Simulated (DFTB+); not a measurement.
Polarizability calculation, with input and output: PH₃S₂O

PH₃S₂O, SMILES OP(S)S, computed with DFTB2, R-SCC (DFTB+ 25.1).

The geometry comes from this level: GFN2-xTB.

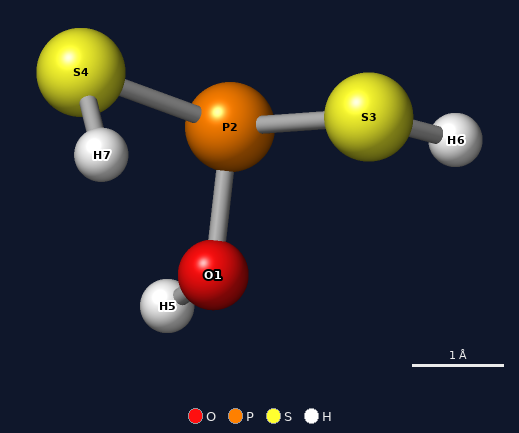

Fig. 1: The structure (ball-and-stick view, seen at a tilt; atoms are numbered from 1 in the order of the input). Bond lengths as drawn: H–O 0.96 Å, H–S 1.33 Å, O–P 1.64 Å and P–S 2.11 to 2.13 Å.

Key numbers

- outcome: converged
- total energy: −11.093762 hartree
- basis functions: 34
- HOMO: −5.98 eV
- LUMO: −2.04 eV
- dipole moment: 2.44 D
- hardware: 1 thread of Intel Xeon @ 2.50GHz (Skylake/Cascade Lake), 12 GiB of memory available, shared host
- peak memory: 0.072 GiB

Input file (dftb_in.hsd)
```
Geometry = xyzFormat {
  <<< "geo.xyz"
}
Hamiltonian = DFTB {
  SCC = Yes
  SlaterKosterFiles = Type2FileNames {
    Prefix = "slakos/"
    Separator = ""
    Suffix = ".spl"
    LowerCaseTypeName = Yes
  }
  MaxAngularMomentum {
    O = "p"
    P = "d"
    S = "d"
    H = "s"
  }
  Charge = 0
  SCCTolerance = 1e-09
  Filling = Fermi {
    Temperature [Kelvin] = 300
  }
}
Analysis {
  Polarisability {
    Static = Yes
  }
}
Options {
  WriteResultsTag = Yes
}
ParserOptions {
  ParserVersion = 14
}
```

File geo.xyz
```
7

O     -0.922150     0.912910    -0.323130
P     -0.530550    -0.604050     0.173520
S      1.034740    -0.054410     1.484090
S      0.632170    -1.272870    -1.476900
H     -1.761190     0.967400    -0.783020
H      0.202040     0.200580     2.488300
H      1.344950    -0.149570    -1.562860
```

Launch command:
```bash
dftb+ > dftb.out
```

Output
```
|  DFTB+ development version (commit: a23bfb2)

Reading input file 'dftb_in.hsd'
Parser version: 14

--------------------------------------------------------------------------------
Reading SK-files:
./slakos/oo.spl
./slakos/op.spl
./slakos/os.spl
./slakos/oh.spl
./slakos/pp.spl
./slakos/ps.spl
./slakos/ph.spl
./slakos/ss.spl
./slakos/sh.spl
./slakos/hh.spl
Done.

Processed input in HSD format written to 'dftb_pin.hsd'

Starting initialization...
--------------------------------------------------------------------------------
OpenMP threads:              1
Chosen random seed:          238085594
Current stacksize:           unlimited
Mode:                        Static calculation
Self consistent charges:     Yes
SCC-tolerance:                 0.100000E-08
Max. scc iterations:                    100
Shell resolved Hubbard:      No
Spin polarisation:           No
Nr. of up electrons:            13.000000
Nr. of down electrons:          13.000000
Periodic boundaries:         No
Electronic solver:           Relatively robust
Mixer:                       Broyden mixer
Mixing parameter:                  0.200000
Nr. of chrg. vec. in memory:            100
Max. SCC-cycles:                        100
Electronic temperature:              0.950045E-03 H      0.258520E-01 eV
Initial charges:             Set automatically (system chrg:   0.000E+00)
Included shells:             O:  s, p
                             P:  s, p, d
                             S:  s, p, d
                             H:  s
Extra options:
                             Mulliken analysis

--------------------------------------------------------------------------------

***  Geometry step: 0

 iSCC Total electronic   Diff electronic      SCC error
    1   -0.11348518E+02    0.00000000E+00    0.42113012E+00
    2   -0.11356255E+02   -0.11348518E+02    0.29046333E+00
    3   -0.11361090E+02   -0.77364260E-02    0.89127287E-01
    4   -0.11361478E+02   -0.48350367E-02    0.12795421E-01
    5   -0.11361490E+02   -0.38841080E-03    0.63544899E-02
    6   -0.11361493E+02   -0.12270327E-04    0.18312641E-02
    7   -0.11361494E+02   -0.30201553E-05    0.18707172E-03
    8   -0.11361494E+02   -0.42717761E-06    0.35596901E-04
    9   -0.11361494E+02   -0.23004016E-08    0.41916139E-05
   10   -0.11361494E+02   -0.11684165E-09    0.65675564E-06
   11   -0.11361494E+02   -0.97699626E-12    0.73842443E-09

Total Energy:                      -11.0937616984 H         -301.8766 eV
Extrapolated to 0K:                -11.0937616984 H         -301.8766 eV
Total Mermin free energy:          -11.0937616984 H         -301.8766 eV
Force related energy:              -11.0937616984 H         -301.8766 eV

 Perturbation calculation with respect to applied electric field

 Non-metallic system
 Polarisabilty for field along x
 Static response calculation
 SCC Iter  Error
 1         0.213722183079E+02
 2         0.382175126335E+02
 3         0.174294086191E+02
 4         0.478171163960E+00
 5         0.153948699443E+00
 6         0.801386119370E-01
 7         0.117763005948E-01
 8         0.334185734360E-02
 9         0.332942390148E-03
 10        0.724627354769E-04
 11        0.743122271762E-05
 Polarisabilty for field along y
 Static response calculation
 SCC Iter  Error
 1         0.135008074338E+02
 2         0.180176392795E+02
 3         0.926519702062E+01
 4         0.460886361945E+00
 5         0.117071995422E+00
 6         0.604958531365E-01
 7         0.638477251880E-02
 8         0.256642177188E-02
 9         0.448464959198E-03
 10        0.348022925184E-04
 11        0.268412168880E-05
 Polarisabilty for field along z
 Static response calculation
 SCC Iter  Error
 1         0.175275777793E+02
 2         0.275725599791E+02
 3         0.139228117155E+02
 4         0.833238813137E+00
 5         0.236000368108E+00
 6         0.940342536122E-01
 7         0.881079593781E-02
 8         0.287439369315E-02
 9         0.874196463961E-03
 10        0.111226520804E-03
 11        0.825054364606E-06

 Electric field polarisability (a.u.)

 Static polarisability:
  0.374977393536E+02 -0.298681268759E+01  0.635984766168E+00
 -0.298680359684E+01  0.261981521575E+02  0.118329866003E+02
  0.635992924623E+00  0.118329945081E+02  0.529675015735E+02

--------------------------------------------------------------------------------
--------------------------------------------------------------------------------
SCC                                    +       0.02 ( 70.5%)       0.01 ( 68.2%)
--------------------------------------------------------------------------------
Missing                                +       0.01 ( 29.5%)       0.01 ( 31.8%)
Total                                  =       0.02 (100.0%)       0.02 (100.0%)
--------------------------------------------------------------------------------
```

File detailed.out
```
Fermi distribution function

Calculation with static geometry

********************************************************************************
 iSCC Total electronic   Diff electronic      SCC error
   11   -0.11361494E+02   -0.97699626E-12    0.73842443E-09
********************************************************************************

 Total charge:    -0.00000000

 Atomic gross charges (e)
 Atom           Charge
    1      -0.28420629
    2       0.11109712
    3      -0.19194508
    4      -0.21899645
    5       0.30157080
    6       0.13240209
    7       0.15007781

Nr. of electrons (up):     26.00000000
Atom populations (up)
 Atom       Population
    1       6.28420629
    2       4.88890288
    3       6.19194508
    4       6.21899645
    5       0.69842920
    6       0.86759791
    7       0.84992219

l-shell populations (up)
 Atom Sh.   l       Population
    1   1   0       1.72806982
    1   2   1       4.55613647
    2   1   0       1.62751218
    2   2   1       2.57241707
    2   3   2       0.68897363
    3   1   0       1.80187880
    3   2   1       4.34913514
    3   3   2       0.04093114
    4   1   0       1.80372543
    4   2   1       4.38295886
    4   3   2       0.03231217
    5   1   0       0.69842920
    6   1   0       0.86759791
    7   1   0       0.84992219

Orbital populations (up)
 Atom Sh.   l   m       Population  Label
    1   1   0   0       1.72806982  s
    1   2   1  -1       1.50236190  p_y
    1   2   1   0       1.62892653  p_z
    1   2   1   1       1.42484804  p_x
    2   1   0   0       1.62751218  s
    2   2   1  -1       0.82553366  p_y
    2   2   1   0       0.81136073  p_z
    2   2   1   1       0.93552269  p_x
    2   3   2  -2       0.19244016  d_xy
    2   3   2  -1       0.18514668  d_yz
    2   3   2   0       0.14455936  d_z2
    2   3   2   1       0.05813408  d_xz
    2   3   2   2       0.10869335  d_x2-y2
    3   1   0   0       1.80187880  s
    3   2   1  -1       1.76842858  p_y
    3   2   1   0       1.21030184  p_z
    3   2   1   1       1.37040472  p_x
    3   3   2  -2       0.01470280  d_xy
    3   3   2  -1       0.01034360  d_yz
    3   3   2   0       0.02483948  d_z2
    3   3   2   1      -0.01339017  d_xz
    3   3   2   2       0.00443542  d_x2-y2
    4   1   0   0       1.80372543  s
    4   2   1  -1       1.42099512  p_y
    4   2   1   0       1.48543380  p_z
    4   2   1   1       1.47652994  p_x
    4   3   2  -2      -0.00777400  d_xy
    4   3   2  -1       0.00318842  d_yz
    4   3   2   0       0.00069386  d_z2
    4   3   2   1       0.03035101  d_xz
    4   3   2   2       0.00585287  d_x2-y2
    5   1   0   0       0.69842920  s
    6   1   0   0       0.86759791  s
    7   1   0   0       0.84992219  s

Fermi level:                        -0.1474225219 H           -4.0116 eV
Band energy:                       -10.8152775074 H         -294.2987 eV
TS:                                  0.0000000000 H            0.0000 eV
Band free energy (E-TS):           -10.8152775074 H         -294.2987 eV
Extrapolated E(0K):                -10.8152775074 H         -294.2987 eV
Input / Output electrons (q):     26.0000000000     26.0000000000

Energy H0:                         -11.3766271476 H         -309.5738 eV
Energy SCC:                          0.0151332534 H            0.4118 eV
Total Electronic energy:           -11.3614938943 H         -309.1620 eV
Repulsive energy:                    0.2677321959 H            7.2854 eV
Total energy:                      -11.0937616984 H         -301.8766 eV
Extrapolated to 0:                 -11.0937616984 H         -301.8766 eV
Total Mermin free energy:          -11.0937616984 H         -301.8766 eV
Force related energy:              -11.0937616984 H         -301.8766 eV

Non-constrained calculation

SCC converged

Dipole moment:   -0.82475919    0.48846476    0.01597725 au
Dipole moment:   -2.09632893    1.24155368    0.04061012 Debye

Atomic charge derivatives (a.u.), d q / d E_x:
   1   0.150179418278E+00
   2   0.743559629438E+01
   3  -0.741815660566E+01
   4  -0.202497182510E+01
   5   0.230956333147E+01
   6   0.186168348978E+01
   7  -0.231389410315E+01

Atomic charge derivatives (a.u.), d q / d E_y:
   1  -0.381130847348E+01
   2   0.369713219866E+01
   3  -0.136925617504E+01
   4   0.598423733690E+01
   5  -0.866847321281E+00
   6  -0.894244604945E+00
   7  -0.273971296081E+01

Atomic charge derivatives (a.u.), d q / d E_z:
   1   0.562169509589E+00
   2  -0.193688208203E+01
   3  -0.384587279566E+01
   4   0.652201951824E+01
   5   0.112488484839E+01
   6  -0.372304543608E+01
   7   0.129672643755E+01

 Electric field polarisability (a.u.)

 Static polarisability:
  0.374977393536E+02 -0.298681268759E+01  0.635984766168E+00
 -0.298680359684E+01  0.261981521575E+02  0.118329866003E+02
  0.635992924623E+00  0.118329945081E+02  0.529675015735E+02
```

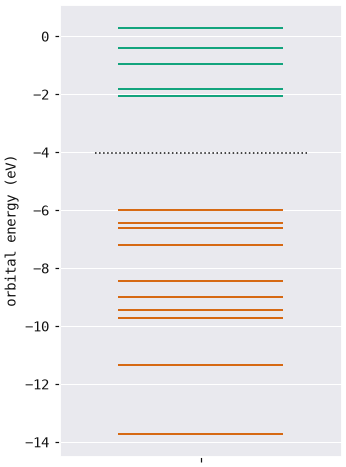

Fig. 2: Orbital energies near the frontier; the dotted line parts filled from empty levels, and levels within 0.02 eV of each other stand side by side. Highest filled −5.98 eV, lowest empty −2.04 eV, 3.94 eV apart.

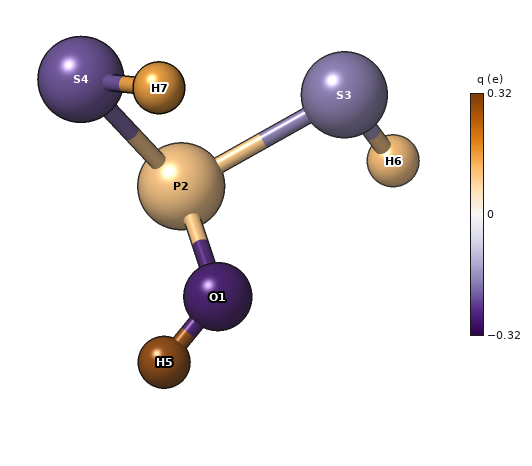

Fig. 3: Mulliken charges, as the colour of each atom (ball-and-stick view, seen at a tilt; atoms are numbered from 1 in the order of the input). By element: O −0.28, P +0.11, S −0.22 to −0.19 and H +0.13 to +0.30 e.

The DFTB+ run behind this (7 atoms in its input) needed 0.14 s on one thread of Intel Xeon Platinum 8259CL (Skylake/Cascade Lake). The machine was shared with other jobs, which can slow a run.
